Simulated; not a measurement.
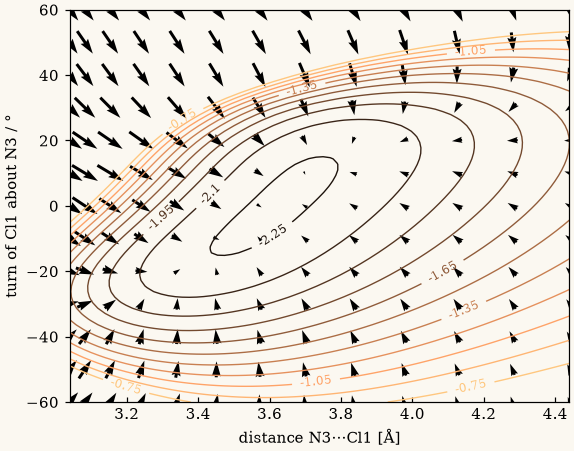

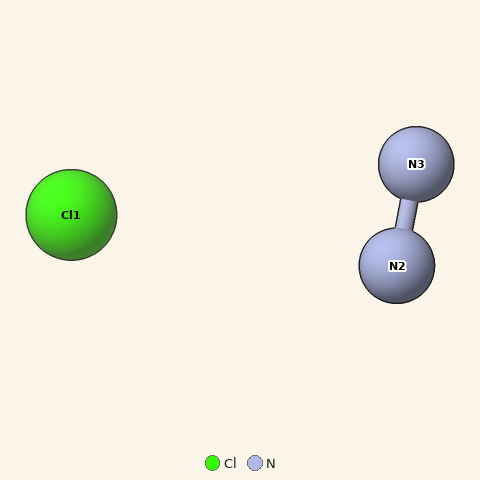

Energy landscape of the pair Cl···N₂, charge −1. The turn is about an axis along (−0.56, 0.83, −0.00) in the frame of the relaxed pair, normal to the line between the partners. First axis: distance N3···Cl1. Second axis: turn of Cl1 about N3. The scan uses a 13 × 13 grid. Points are written as (first, second). Energies are in kcal/mol, from the ion and the molecule far apart, frozen as in the relaxed pair, each in its own basis (no counterpoise correction). These are results of RKS PBE0-D4/def2-TZVPD, not measurements.

In the figure: contour lines labelled in kcal/mol (none above −0.75), arrows along the force (downhill), their lengths compressed. Between grid points the surface is interpolated. The second picture is the structure at the lowest point.

Describe this landscape.

The lowest grid point is at (3.698 Å, 10°), −2.3 kcal/mol from the ion and the molecule far apart, frozen as in the relaxed pair, each in its own basis (no counterpoise correction). The highest grid point, (3.040 Å, 60°), lies 42.6 kcal/mol above the lowest.

The values on the grid:

```tsv
turn of Cl1 about N3 ↓, distance N3···Cl1 →	3.040	3.083	3.154	3.241	3.341	3.451	3.571	3.698	3.834	3.976	4.125	4.280	4.440
60	40.3	35.6	28.8	22.1	16.0	11.1	7.3	4.5	2.5	1.2	0.4	−0.1	−0.3
50	21.9	19.0	15.0	11.1	7.6	4.8	2.7	1.2	0.2	−0.4	−0.8	−0.9	−0.9
40	10.6	8.9	6.6	4.3	2.4	0.9	−0.2	−0.9	−1.3	−1.5	−1.5	−1.5	−1.4
30	4.9	3.9	2.4	1.0	−0.1	−1.0	−1.5	−1.8	−2.0	−2.0	−1.9	−1.8	−1.6
20	2.3	1.5	0.5	−0.4	−1.2	−1.7	−2.0	−2.2	−2.2	−2.1	−2.0	−1.8	−1.6
10	0.8	0.2	−0.5	−1.2	−1.7	−2.0	−2.2	−2.3	−2.2	−2.1	−2.0	−1.8	−1.6
0	−0.3	−0.7	−1.2	−1.6	−2.0	−2.2	−2.3	−2.3	−2.2	−2.0	−1.9	−1.7	−1.5
−10	−1.1	−1.4	−1.7	−2.0	−2.2	−2.3	−2.3	−2.2	−2.1	−1.9	−1.8	−1.6	−1.4
−20	−1.6	−1.7	−1.9	−2.1	−2.2	−2.2	−2.2	−2.1	−1.9	−1.8	−1.6	−1.4	−1.3
−30	−1.6	−1.7	−1.9	−2.0	−2.1	−2.0	−2.0	−1.9	−1.7	−1.6	−1.4	−1.3	−1.1
−40	−1.3	−1.4	−1.6	−1.7	−1.7	−1.7	−1.7	−1.6	−1.4	−1.3	−1.2	−1.0	−0.9
−50	−0.7	−0.8	−1.0	−1.2	−1.3	−1.3	−1.3	−1.2	−1.1	−1.0	−0.9	−0.8	−0.7
−60	0.1	−0.1	−0.3	−0.5	−0.7	−0.8	−0.8	−0.8	−0.8	−0.7	−0.7	−0.6	−0.5
```

Each point was launched as `dft run input.yaml --threads 1 --pin off --max-ram 2560MiB --backend cpu --events-out ev --progress --plain --runs-dir out`. Time for the 169 points that were run: 14 min on 1 thread of Intel(R) Xeon(R) Processor @ 2.50GHz (Skylake/Cascade Lake) (shared host).
